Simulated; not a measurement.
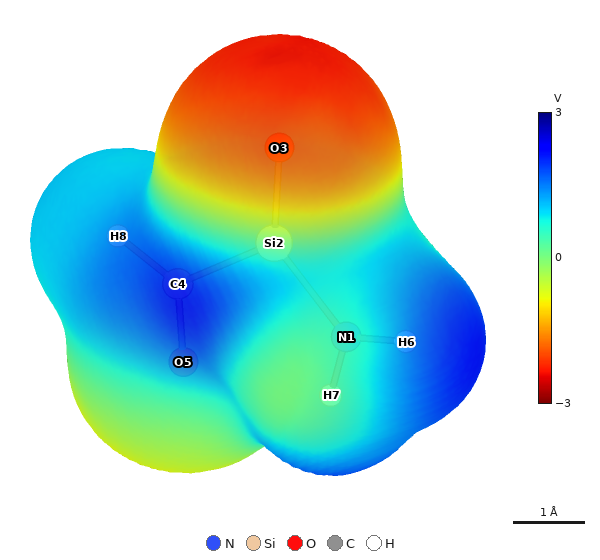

CH₃NO₂Si. The molecular electrostatic potential painted on the density surface at 0.002 e/bohr³, seen at a tilt; the colour scale runs from red (negative) to blue (positive).

Theory: RKS CAM-B3LYP-D4/def2-SVP.

```xyz
8

N    -0.5718    0.8320    0.5951
Si   -0.1721   -0.7733    0.3222
O    -0.6075   -2.0435    1.0429
C     1.0214   -0.6646   -1.1804
O     1.2715    0.4208   -1.6439
H    -1.1921    1.1702    1.3209
H    -0.1746    1.5525   -0.0008
H     1.4732   -1.5922   -1.6137
```

> Where is the surface potential most negative and most positive?

The most negative region (about −2.4 V) lies over O3, the most positive (about +2.2 V) over Si2 and H6. O3 is a likely acceptor of a hydrogen bond.

The CAM-B3LYP-D4/def2-SVP relaxation behind this (8 atoms in its input) took 36 s of wall time on 2 threads of Intel Xeon Platinum 8488C (Sapphire Rapids), with a peak memory of 0.23 GiB. The host was shared, so the time is rough. The program was a development build.
